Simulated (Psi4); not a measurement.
## CH4AlClO (charge +1): single-point calculation

System: CH4AlClO, charge +1, multiplicity 2.
Method: CCSD(T)/6-31G*, UHF (Psi4 1.11).

The run did not end well. The geometry is that of the parent species in another charge or spin state. The geometry comes from this level: PBE0-D4/def2-TZVP.

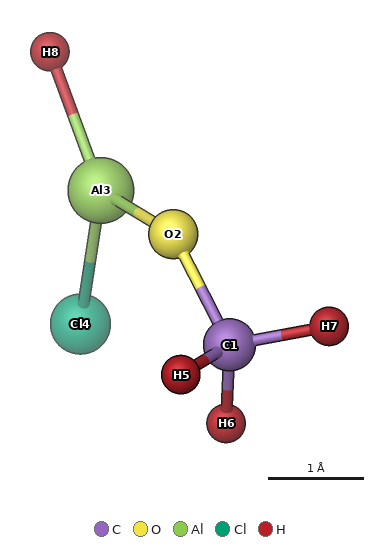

The structure as given in the input (ball-and-stick view, seen at a tilt; atoms are numbered from 1 in the order of the input). Sticks mark near contacts. Bond lengths as drawn: Al–Cl 2.10 Å, Al–H 1.56 Å, Al–O 1.67 Å, C–H 1.09 to 1.10 Å and C–O 1.40 Å.

**Input file (calc.in)**
```
memory 2200 MB

molecule {
  1 2
  C      0.132200     1.250600     0.263000
  O      0.645300     0.052000    -0.246000
  Al     0.103400    -1.519700    -0.426600
  Cl    -1.829000    -2.007800     0.224400
  H      0.118400     2.012400    -0.522500
  H     -0.886500     1.136200     0.650000
  H      0.770200     1.612600     1.075000
  H      1.038000    -2.593300    -1.072900
  symmetry c1
  no_reorient
  no_com
}

set {
  reference uhf
  puream true
  e_convergence 1e-09
  d_convergence 1e-08
  scf_type pk
  num_frozen_docc 12
  maxiter 100
  soscf true
  soscf_start_convergence 0.001
}

e_tot, wfn = energy('ccsd(t)/6-31G*', return_wfn=True)
print_variables()
```

Run on 1 thread of AMD EPYC (Zen 3), 128 GiB of memory available, shared host.

Run as:
```bash
psi4 -i calc.in -o calc.out -n 1
```

**Output**
```
Psi4 1.11 release

   => Loading Basis Set <=

    Name: 6-31G*
    Role: ORBITAL
    Keyword: BASIS

         ---------------------------------------------------------
                                   SCF
                              UHF Reference
                        1 Threads,   2098 MiB Core
         ---------------------------------------------------------

  ==> Geometry <==

    Molecular point group: c1
    Full point group: C1

    Geometry (in Angstrom), charge = 1, multiplicity = 2:

       Center              X                  Y                   Z               Mass
    ------------   -----------------  -----------------  -----------------  -----------------
         C            0.132200000000     1.250600000000     0.263000000000    12.000000000000
         O            0.645300000000     0.052000000000    -0.246000000000    15.994914619570
         AL           0.103400000000    -1.519700000000    -0.426600000000    26.981538530000
         CL          -1.829000000000    -2.007800000000     0.224400000000    34.968852682000
         H            0.118400000000     2.012400000000    -0.522500000000     1.007825032230
         H           -0.886500000000     1.136200000000     0.650000000000     1.007825032230
         H            0.770200000000     1.612600000000     1.075000000000     1.007825032230
         H            1.038000000000    -2.593300000000    -1.072900000000     1.007825032230

  Running in c1 symmetry.

  Rotational constants: A =      0.29517  B =      0.05277  C =      0.04514 [cm^-1]
  Rotational constants: A =   8848.84594  B =   1581.95219  C =   1353.39203 [MHz]
  Nuclear repulsion =  196.040773346777712

  Charge       = 1
  Multiplicity = 2
  Electrons    = 47
  Nalpha       = 24
  Nbeta        = 23

  ==> Algorithm <==

  SCF Algorithm Type is PK.
  DIIS enabled.
  MOM disabled.
  Fractional occupation disabled.
  Guess Type is SAD.
  Energy threshold   = 1.00e-09
  Density threshold  = 1.00e-08
  Integral threshold = 1.00e-12

  ==> Primary Basis <==

  Basis Set: 6-31G*
    Blend: 6-31G*
    Number of shells: 36
    Number of basis functions: 72
    Number of Cartesian functions: 76
    Spherical Harmonics?: true
    Max angular momentum: 2

  ==> Integral Setup <==

  Using in-core PK algorithm.
   Calculation information:
      Number of atoms:                   8
      Number of AO shells:              36
      Number of primitives:            100
      Number of atomic orbitals:        76
      Number of basis functions:        72

      Integral cutoff                 1.00e-12
      Number of threads:                 1

  Performing in-core PK
  Using 6909012 doubles for integral storage.
  We computed 193302 shell quartets total.
  Whereas there are 222111 unique shell quartets.

  ==> DiskJK: Disk-Based J/K Matrices <==

    J tasked:                  Yes
    K tasked:                  Yes
    wK tasked:                  No
    Memory [MiB]:             1573
    Schwarz Cutoff:          1E-12

  Minimum eigenvalue in the overlap matrix is 1.3657905634E-02.
  Reciprocal condition number of the overlap matrix is 2.9104642180E-03.
    Using symmetric orthogonalization.

  ==> Pre-Iterations <==

  SCF Guess: Superposition of Atomic Densities via on-the-fly atomic UHF (no occupation information).

   -------------------------
    Irrep   Nso     Nmo
   -------------------------
     A         72      72
   -------------------------
    Total      72      72
   -------------------------

  ==> Iterations <==

                        Total Energy        Delta E     RMS |[F,P]|

   @UHF iter SAD:  -815.55676571089111   -8.15557e+02   0.00000e+00
   @UHF iter   1:  -816.00511534772363   -4.48350e-01   6.26873e-03 ADIIS/DIIS
   @UHF iter   2:  -816.08636272667786   -8.12474e-02   4.40725e-03 ADIIS/DIIS
   @UHF iter   3:  -816.12713704360965   -4.07743e-02   7.86189e-04 ADIIS/DIIS
   @UHF iter   4:  -816.13094933619743   -3.81229e-03   2.77747e-04 SOSCF, nmicro=5
   @UHF iter   5:  -816.11655829164522    1.43910e-02   9.04167e-04 SOSCF, nmicro=5
   @UHF iter   6:  -816.12793716611577   -1.13789e-02   2.88359e-04 SOSCF, nmicro=5
   @UHF iter   7:  -816.13118489082399   -3.24772e-03   1.80662e-04 SOSCF, nmicro=5
   @UHF iter   8:  -815.99894455522599    1.32240e-01   4.57162e-03 SOSCF, nmicro=5
   @UHF iter   9:  -816.08411875463753   -8.51742e-02   3.86081e-03 ADIIS/DIIS
   @UHF iter  10:  -816.13144003500497   -4.73213e-02   2.93583e-04 ADIIS/DIIS
   @UHF iter  11:  -816.13277045083703   -1.33042e-03   2.24023e-04 SOSCF, nmicro=5
   @UHF iter  12:  -816.12710079098531    5.66966e-03   4.50562e-04 SOSCF, nmicro=5
   @UHF iter  13:  -816.13030372953529   -3.20294e-03   2.09232e-04 SOSCF, nmicro=5
   @UHF iter  14:  -815.43543781684332    6.94866e-01   9.86989e-03 SOSCF, nmicro=5
   @UHF iter  15:  -815.63359601874799   -1.98158e-01   9.97372e-03 ADIIS/DIIS
   @UHF iter  16:  -816.13275119015407   -4.99155e-01   2.25638e-04 ADIIS/DIIS
   @UHF iter  17:  -816.13410452012477   -1.35333e-03   1.90759e-04 SOSCF, nmicro=5
   @UHF iter  18:  -816.12774234698134    6.36217e-03   4.43514e-04 SOSCF, nmicro=5
   @UHF iter  19:  -816.13059716897385   -2.85482e-03   2.04536e-04 SOSCF, nmicro=5
   @UHF iter  20:  -815.71762160518244    4.12976e-01   9.33659e-03 SOSCF, nmicro=5
   @UHF iter  21:  -816.05072319590408   -3.33102e-01   3.78719e-03 ADIIS/DIIS
   @UHF iter  22:  -816.13404880542259   -8.33256e-02   1.90436e-04 ADIIS/DIIS
   @UHF iter  23:  -816.13531009094390   -1.26129e-03   2.02188e-04 SOSCF, nmicro=5
   @UHF iter  24:  -816.12703784234907    8.27225e-03   5.32713e-04 SOSCF, nmicro=5
   @UHF iter  25:  -816.13030046834638   -3.26263e-03   1.79590e-04 SOSCF, nmicro=5
Did not take a SOSCF step, using normal convergence methods
   @UHF iter  26:  -806.30309227524572    9.82721e+00   4.61358e-02 ADIIS/DIIS
   @UHF iter  27:  -816.13425994000033   -9.83117e+00   1.96759e-04 ADIIS/DIIS
   @UHF iter  28:  -816.13553545548780   -1.27552e-03   2.04816e-04 SOSCF, nmicro=5
   @UHF iter  29:  -816.12683696747411    8.69849e-03   5.49133e-04 SOSCF, nmicro=5
   @UHF iter  30:  -816.13026078906250   -3.42382e-03   1.81250e-04 SOSCF, nmicro=5
Did not take a SOSCF step, using normal convergence methods
   @UHF iter  31:  -811.67884790096991    4.45141e+00   2.36070e-02 ADIIS/DIIS
   @UHF iter  32:  -816.13885310446176   -4.46001e+00   6.47507e-04 ADIIS/DIIS
   @UHF iter  33:  -816.13548837825533    3.36473e-03   1.86074e-04 SOSCF, nmicro=5
   @UHF iter  34:  -816.12707148054642    8.41690e-03   4.67315e-04 SOSCF, nmicro=5
   @UHF iter  35:  -816.13051083476694   -3.43935e-03   2.07398e-04 SOSCF, nmicro=5
   @UHF iter  36:  -815.45235019184202    6.78161e-01   1.23548e-02 SOSCF, nmicro=5
   @UHF iter  37:  -808.42453833013849    7.02781e+00   3.50155e-02 ADIIS/DIIS
   @UHF iter  38:  -816.13797773785768   -7.71344e+00   8.22333e-04 ADIIS/DIIS
   @UHF iter  39:  -816.13500274594060    2.97499e-03   1.84460e-04 SOSCF, nmicro=5
   @UHF iter  40:  -816.12729488056232    7.70787e-03   4.75933e-04 SOSCF, nmicro=5
[... 34 lines of further cycles ...]
   @UHF iter  75:  -816.13098371825458   -2.86182e-03   2.05814e-04 SOSCF, nmicro=5
   @UHF iter  76:  -816.07484770911537    5.61360e-02   2.54654e-03 SOSCF, nmicro=5
   @UHF iter  77:  -816.12041448867683   -4.55668e-02   9.70081e-04 ADIIS/DIIS
   @UHF iter  78:  -816.12803195159131   -7.61746e-03   3.44265e-04 SOSCF, nmicro=5
   @UHF iter  79:  -816.13087112286610   -2.83917e-03   2.06566e-04 SOSCF, nmicro=5
   @UHF iter  80:  -816.04355488973704    8.73162e-02   3.45277e-03 SOSCF, nmicro=5
   @UHF iter  81:  -816.07122268901514   -2.76678e-02   3.59747e-03 ADIIS/DIIS
   @UHF iter  82:  -816.12822705976453   -5.70044e-02   3.00303e-04 ADIIS/DIIS
   @UHF iter  83:  -816.12718776881093    1.03929e-03   4.71629e-04 SOSCF, nmicro=5
   @UHF iter  84:  -816.13025736361328   -3.06959e-03   1.99369e-04 SOSCF, nmicro=5
Did not take a SOSCF step, using normal convergence methods
   @UHF iter  85:  -813.55784993990414    2.57241e+00   1.75063e-02 ADIIS/DIIS
   @UHF iter  86:  -816.12763759169002   -2.56979e+00   3.74644e-04 ADIIS/DIIS
   @UHF iter  87:  -816.12711247294237    5.25119e-04   5.09174e-04 SOSCF, nmicro=5
   @UHF iter  88:  -816.13025556077639   -3.14309e-03   2.02562e-04 SOSCF, nmicro=5
Did not take a SOSCF step, using normal convergence methods
   @UHF iter  89:  -812.69008180330832    3.44017e+00   2.05837e-02 ADIIS/DIIS
   @UHF iter  90:  -816.12950071263674   -3.43942e+00   1.82954e-04 ADIIS/DIIS
   @UHF iter  91:  -816.13091082437893   -1.41011e-03   1.45631e-04 SOSCF, nmicro=5
   @UHF iter  92:  -815.81713543103444    3.13775e-01   8.04125e-03 SOSCF, nmicro=5
   @UHF iter  93:  -816.06959041715868   -2.52455e-01   2.63127e-03 ADIIS/DIIS
   @UHF iter  94:  -816.13085587156013   -6.12655e-02   1.44809e-04 ADIIS/DIIS
   @UHF iter  95:  -816.13191522738703   -1.05936e-03   1.56216e-04 SOSCF, nmicro=5
   @UHF iter  96:  -816.11655832137455    1.53569e-02   9.37652e-04 SOSCF, nmicro=5
   @UHF iter  97:  -816.12731425133427   -1.07559e-02   2.96081e-04 SOSCF, nmicro=5
   @UHF iter  98:  -816.13044578117842   -3.13153e-03   1.79308e-04 SOSCF, nmicro=5
Did not take a SOSCF step, using normal convergence methods
   @UHF iter  99:  -811.27246040638556    4.85799e+00   2.36443e-02 ADIIS/DIIS
   @UHF iter 100:  -816.13188896067959   -4.85943e+00   1.32798e-04 ADIIS/DIIS

PsiException: Could not converge SCF iterations in 100 iterations.

  Failed to converge.

psi4.driver.p4util.exceptions.SCFConvergenceError: Could not converge SCF iterations in 100 iterations.

Printing out the relevant lines from the Psithon --> Python processed input file:
    core.set_global_option("SCF_TYPE", "pk")
    core.set_global_option("NUM_FROZEN_DOCC", 12)
    core.set_global_option("MAXITER", 100)
    core.set_global_option("SOSCF", "true")
    core.set_global_option("SOSCF_START_CONVERGENCE", 0.001)
--> e_tot, wfn = energy('ccsd(t)/6-31G*', return_wfn=True)
    print_variables()

!-------------------------------------------------------!
!                                                       !
!  Could not converge SCF iterations in 100 iterations. !
!                                                       !
!-------------------------------------------------------!

    Psi4 run time: 0:00:29.77
```

**Outcome**

| quantity | value |
| --- | --- |
| outcome | not converged |
| wall time | 31 s |
| peak memory | 0.23 GiB |

**Diagnosis**

The run did not converge: “Could not converge SCF iterations in 100 iterations.” Its last values are not results.
